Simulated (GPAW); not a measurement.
## O₃: excited-state calculation

The run: excited-state calculation of O₃. Method and program: DELTA-SCF (PBE)/plane waves, UKS, scalar-relativistic datasets (GPAW 26.7.0).

The geometry comes from this level: PBE0-D4/def2-TZVP.

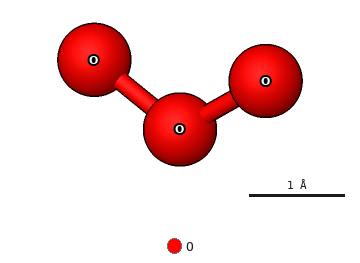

**Figure 1.** The input geometry (ball-and-stick view, seen at a tilt). Bond lengths as drawn: O–O 1.24 Å.

Key numbers:

```tsv
quantity	value
outcome	converged
hardware	1 thread of Arm Neoverse V2, 24 GiB of memory available, shared host
wall time	42 s
peak memory	0.94 GiB
```

Input (run.py):
```python
from ase import Atoms
from gpaw import GPAW, PW
from gpaw.directmin.tools import excite
from gpaw.mom import prepare_mom_calculation

# Set up the molecule
atoms = Atoms('OOO',
    positions=[[  0.848700,  -0.535900,   0.409500],
               [ -0.228900,  -0.317600,  -0.159400],
               [ -0.619800,   0.853500,  -0.250100]])
atoms.center(vacuum=5.0)
atoms.pbc = True

# Calculator
calc = GPAW(mode=PW(500),
            xc='PBE',
            occupations={'name': 'fixed-uniform'},
            spinpol=True,
            symmetry='off',
            maxiter=100,
            nbands=13,
            txt='-')
atoms.calc = calc
e0 = atoms.get_potential_energy()
calc.write('gs.gpw', mode='all')

# Excited determinants
gaps = {}
for name, spins in [('mixed', (0, 0)), ('triplet', (0, 1))]:
    calc = GPAW('gs.gpw', txt=f'{name}.txt')
    atoms = calc.get_atoms()
    f_sn = excite(calc, 0, 0, spin=spins)
    prepare_mom_calculation(calc, atoms, f_sn)
    gaps[name] = atoms.get_potential_energy() - e0
    print(f'{name:8} {gaps[name]:.3f} eV')
singlet = 2 * gaps['mixed'] - gaps['triplet']
print(f'Spin-purified singlet = {singlet:.3f} eV')
```

Launched with:
```bash
python3 run.py
```

Output:
```
__  _  _
 | _ |_)|_||  |
 |__||  | ||/\| - 26.7.0

units:  Angstrom and eV
cores:  1
OpenMP: False

Versions:
  Python: 3.12.14
  ASE:    3.29.0
  Numpy:  2.5.5
  Scipy:  1.18.1
  Libxc:  7.0.0

        _gpaw.cpython-312-aarch64-linux-gnu.so

Input parameters:
  mode=PW(ecut=500.0),
  maxiter=100,
  nbands=13,
  occupations=Occupations(name='fixed-uniform'),
  spinpol=True,
  symmetry=Symmetry(point_group=False, time_reversal=False),
  xc=XC(name='PBE')

Diagonalizing LCAO Hamiltonian
Converting LCAO to pw mode
        .---------------------------.
       /|                           |
      / |                           |
     /  |                           |
    /   |                           |
   /    |                           |
  /     |                           |
 *      |                           |
 |      |                           |
 |      |                           |
 |      |        O  O               |
 |      |        O                  |
 |      |                           |
 |      .---------------------------.
 |     /                           /
 |    /                           /
 |   /                           /
 |  /                           /
 | /                           /
 |/                           /
 *---------------------------*

Atoms  # Å, Bohr magnetons
|   | symbol |        x |        y |        z |    initial magnetic moments |
|---|--------|----------|----------|----------|-----------------------------|
| 0 |      O | 6.468500 | 5.000000 | 5.659600 | ( 0.0000,  0.0000,  0.0000) |
| 1 |      O | 5.390900 | 5.218300 | 5.090700 | ( 0.0000,  0.0000,  0.0000) |
| 2 |      O | 5.000000 | 6.389400 | 5.000000 | ( 0.0000,  0.0000,  0.0000) |

Unit cell  # Å
| periodic |         x |         y |         z |   lengths |    angles |
|----------|-----------|-----------|-----------|-----------|-----------|
|      yes | 11.468500 |  0.000000 |  0.000000 | 11.468500 | 90.000000 |
|      yes |  0.000000 | 11.389400 |  0.000000 | 11.389400 | 90.000000 |
|      yes |  0.000000 |  0.000000 | 10.659600 | 10.659600 | 90.000000 |

Number of symmetries: 1
Symmetry operations  # r_c * U_cc + t_c -> r_c
|   | kind |            matrix            |
|---|------|------------------------------|
| 0 |  E   |  1, 0, 0,  0, 1, 0,  0, 0, 1 |

BZ-sampling:
  Number of BZ points: 1
  Number of IBZ points: 1

  Monkhorst-Pack size: [1, 1, 1]
  Monkhorst-Pack shift: [0, 0, 0]

K-points  # in reciprocal-cell coordinates
|   |                                coordinates |     weight |
|---|--------------------------------------------|------------|
| 0 | (  0.00000000,   0.00000000,   0.00000000) | 1.00000000 |

Plane wave coefficients: 17708
Cutoff: 500.0 eV

Spin-components: 2 (collinear spins)
Bands:           13
Projectors:      15
Spin-degeneracy: 1
Datatype:        float64

  Storage: CPU
  Wave functions: 7_366_528 bytes (7_366_528 per core)
  Projectors: 4_816_576 bytes (4_816_576 per core)

Parallelization:
  kpt:    1
  domain: 1
  band:   1

Density:
  Valence electrons: 18.0
  Components: 2
  Grid points: [60 60 56]
  Charge: 0.0  # |e|

Potential:
  Grid points: [60 60 56]

species:
  O:
    name:    Oxygen
    Z:       8.0
    valence: 6
    core:    2
    charge:  0.0  # [|e|]
    file:    O.PBE.gz
    compensation charges:
      type: gauss
      rc: 0.21  # [Å]
      lmax: 2
    cutoffs:
      filter: 1.17  # [Å]
      core: 0.83  # [Å]
    projectors
    | kind |    occ | energy [eV] | rcut [Å] |
    |------|--------|-------------|----------|
    |   2s |  2.000 |     -23.961 |    0.688 |
    |   2p |  4.000 |      -9.029 |    0.598 |
    |    s |        |       3.251 |    0.688 |
    |    p |        |      18.182 |    0.598 |
    |    d |        |       0.000 |    0.619 |

    Using partial waves for O as LCAO basis

Reference energy: -6122.556903  # eV

eigensolver:
  PPCG
  Converge bands: occupied
  niter=2

density mixing:
  MSR1-Mixer
  Pratt-step length: 0.05
  Maximum mixing coefficient: 0.75
  Old densities: 10
  SVD Regularization: 0.005
  Good broyden scale: 1.0
  Trust region scale: 1.0
  Backstep threshold: 4.0
  History deletion threshold: 6.0
  Fourier metric: weight=20.0, sigma=0.015

occupation numbers:
  Fixed-uniform occupations:
  [[1. 1. 1. 1. 1. 1. 1. 1. 1. 0. 0. 0. 0.]
   [1. 1. 1. 1. 1. 1. 1. 1. 1. 0. 0. 0. 0.]]

poisson solver:
  ecut: 4000.0  # eV

xc functional:
  name: PBE with 2 nearest neighbor stencil

Initialization done in: 0.994 s

convergence criteria:
- Maximum [total energy] change in last 3 cyles: 0.0005 eV / valence electron
- Maximum integral of absolute [dens]ity change: 0.0001 electrons / valence electron
- Maximum integral of absolute [eigenst]ate change: 4e-08 eV^2 / valence electron
maximum number of iterations: 100

SCF iterations
|iter     |     time |      energy | eigst |  dens |  magmom |
|---------|----------|-------------|-------|-------|---------|
|iter:   1| 00:00:02 |  -14.571653 | +0.22 |       |  +0.0000|
|iter:   2| 00:00:03 |  -14.188713 | -1.58 | -0.94 |  -0.0000|
|iter:   3| 00:00:04 |  -13.151091 | -1.21 | -0.99 |  +0.0000|
|iter:   4| 00:00:05 |  -13.088779 | -2.15 | -1.40 |  +0.0000|
|iter:   5| 00:00:07 |  -13.078271 | -2.62 | -1.86 |  -0.0000|
|iter:   6| 00:00:08 |  -13.078750 | -3.70 | -2.46 |  -0.0000|
|iter:   7| 00:00:09 |  -13.078297c| -4.27 | -2.66 |  +0.0000|
|iter:   8| 00:00:10 |  -13.078305c| -5.51 | -3.11 |  -0.0000|
|iter:   9| 00:00:12 |  -13.078308c| -6.50 | -3.52 |  +0.0000|
|iter:  10| 00:00:13 |  -13.078308c| -7.62c| -4.34c|  -0.0000|

Converged in 10 steps
SCF loop duration: 11.790 s (1.179 s/step)
Energy contributions relative to reference atoms: (reference = -6122.556903)

Energy contributions:
  Kinetic:          15.366469
  Coulomb:         -14.167249
  Zero:              0.146757
  External:          0.000000
  Xc:              -14.424286
  Entropy:           0.000000
  Spinorbit:         0.000000
  ----------------------------
  Free energy:     -13.078308
  Extrapolated:    -13.078308

dipole moment: (-0.073837, -0.102676, -0.051583)  # |e|*Ang

Total magnetic moment: (0.000000, 0.000000, -0.000000)

Local magnetic moments
|        x |        y |         z |
|----------|----------|-----------|
| 0.000000 | 0.000000 | -0.000000 |  # O    0
| 0.000000 | 0.000000 |  0.000000 |  # O    1
| 0.000000 | 0.000000 |  0.000000 |  # O    2

Fermi level: -6.634
Eigenvalues  # (at kpt = [0.000, 0.000, 0.000])
| band index |      eig [eV] | occ [0-1] |      eig [eV] | occ [0-1] |
|------------|---------------|-----------|---------------|-----------|
|          0 |       -35.180 |     1.000 |       -35.180 |     1.000 |
|          1 |       -28.029 |     1.000 |       -28.029 |     1.000 |
|          2 |       -19.023 |     1.000 |       -19.023 |     1.000 |
|          3 |       -15.214 |     1.000 |       -15.214 |     1.000 |
|          4 |       -14.662 |     1.000 |       -14.662 |     1.000 |
|          5 |       -14.615 |     1.000 |       -14.615 |     1.000 |
|          6 |        -9.016 |     1.000 |        -9.016 |     1.000 |
|          7 |        -7.905 |     1.000 |        -7.905 |     1.000 |
|          8 |        -7.615 |     1.000 |        -7.615 |     1.000 |
|          9 |        -5.652 |     0.000 |        -5.652 |     0.000 |
|         10 |        -0.287 |     0.000 |        -0.287 |     0.000 |
|         11 |         0.718 |     0.000 |         0.718 |     0.000 |
|         12 |         0.872 |     0.000 |         0.872 |     0.000 |

Gap: 1.963 eV
Transition (v -> c):
  (s=1, k=0, n=8, [0.00, 0.00, 0.00]) -> (s=1, k=0, n=9, [0.00, 0.00, 0.00])
No difference between direct/indirect transitions
# Writing to gs.gpw (mode='all')

timing:  # [seconds]
  Total: 12.910  # ━━━━━━━━━━━━━━━━━━━━━━━━━━━━━━━━━━━━━━━━━━━━━━━━━━━━━━━━━━
  Init:   0.994  # ━━━━╸
  SCF:   11.790  # ━━━━━━━━━━━━━━━━━━━━━━━━━━━━━━━━━━━━━━━━━━━━━━━━━━━━━

Max RSS: 658.520  # MiB
mixed    1.820 eV
triplet  1.562 eV
Spin-purified singlet = 2.078 eV
```

File mixed.txt:
```
Reading from gs.gpw
Read dipole, energy, free_energy, magmom, magmoms, non_collinear_magmom, non_collinear_magmoms
  __  _  _
 | _ |_)|_||  |
 |__||  | ||/\| - 26.7.0

units:  Angstrom and eV
cores:  1
OpenMP: False

Versions:
  Python: 3.12.14
  ASE:    3.29.0
  Numpy:  2.5.5
  Scipy:  1.18.1
  Libxc:  7.0.0

        _gpaw.cpython-312-aarch64-linux-gnu.so

Input parameters:
  mode=PW(ecut=500.0),
  maxiter=100,
  nbands=13,
  occupations=Occupations(name='fixed-uniform'),
  parallel={},
  spinpol=True,
  symmetry=Symmetry(point_group=False, time_reversal=False),
  xc=XC(name='PBE')
Excited-state calculation with Maximum Overlap Method
  Gaussian smearing of holes and excited electrons: off

Initialization done in: 0.000 s

convergence criteria:
- Maximum [total energy] change in last 3 cyles: 0.0005 eV / valence electron
- Maximum integral of absolute [dens]ity change: 0.0001 electrons / valence electron
- Maximum integral of absolute [eigenst]ate change: 4e-08 eV^2 / valence electron
maximum number of iterations: 100

SCF iterations
|iter     |     time |      energy | eigst |  dens |  magmom |
|---------|----------|-------------|-------|-------|---------|
|iter:   1| 00:00:00 |  -11.115661 | -7.96c|       |  -0.0000|
|iter:   2| 00:00:02 |  -11.107241 | -3.23 | -0.86 |  +0.0000|
|iter:   3| 00:00:03 |  -11.287039 | -1.43 | -0.88 |  +0.0000|
|iter:   4| 00:00:04 |  -11.340746 | -1.35 | -1.42 |  +0.0000|
|iter:   5| 00:00:05 |  -11.331255 | -1.73 | -1.26 |  +0.0000|
|iter:   6| 00:00:07 |  -11.255105 | -2.34 | -1.22 |  +0.0000|
|iter:   7| 00:00:08 |  -11.256896 | -3.55 | -2.10 |  +0.0000|
|iter:   8| 00:00:09 |  -11.258297c| -3.67 | -2.33 |  +0.0000|
|iter:   9| 00:00:10 |  -11.258302c| -5.06 | -3.01 |  -0.0000|
|iter:  10| 00:00:12 |  -11.258306c| -5.95 | -3.42 |  +0.0000|
|iter:  11| 00:00:13 |  -11.258306c| -6.84 | -3.76 |  +0.0000|
|iter:  12| 00:00:14 |  -11.258306c| -7.58c| -4.14c|  -0.0000|

Converged in 12 steps
SCF loop duration: 14.088 s (1.174 s/step)
Energy contributions relative to reference atoms: (reference = -6122.556903)

Energy contributions:
  Kinetic:          20.760114
  Coulomb:         -16.718163
  Zero:              0.133691
  External:          0.000000
  Xc:              -15.433948
  Entropy:           0.000000
  Spinorbit:         0.000000
  ----------------------------
  Free energy:     -11.258306
  Extrapolated:    -11.258306

dipole moment: (-0.050022, -0.069314, -0.034995)  # |e|*Ang

Total magnetic moment: (0.000000, 0.000000, -0.000000)

Local magnetic moments
|        x |        y |         z |
|----------|----------|-----------|
| 0.000000 | 0.000000 | -0.058123 |  # O    0
| 0.000000 | 0.000000 |  0.166242 |  # O    1
| 0.000000 | 0.000000 | -0.058764 |  # O    2

Fermi level: inf
Eigenvalues  # (at kpt = [0.000, 0.000, 0.000])
| band index |      eig [eV] | occ [0-1] |      eig [eV] | occ [0-1] |
|------------|---------------|-----------|---------------|-----------|
|          0 |       -34.884 |     1.000 |       -34.778 |     1.000 |
|        ... |               |           |               |           |
|          5 |       -14.387 |     1.000 |       -14.062 |     1.000 |
|          6 |        -9.036 |     1.000 |        -8.538 |     1.000 |
|          7 |        -7.801 |     1.000 |        -8.442 |     1.000 |
|          8 |        -7.331 |     0.000 |        -8.317 |     1.000 |
|          9 |        -5.661 |     1.000 |        -4.602 |     0.000 |
|         10 |        -0.286 |     0.000 |        -0.274 |     0.000 |
|         11 |         0.745 |     0.000 |         0.738 |     0.000 |
|         12 |         0.794 |     0.000 |         0.822 |     0.000 |

Could not find a gap
```
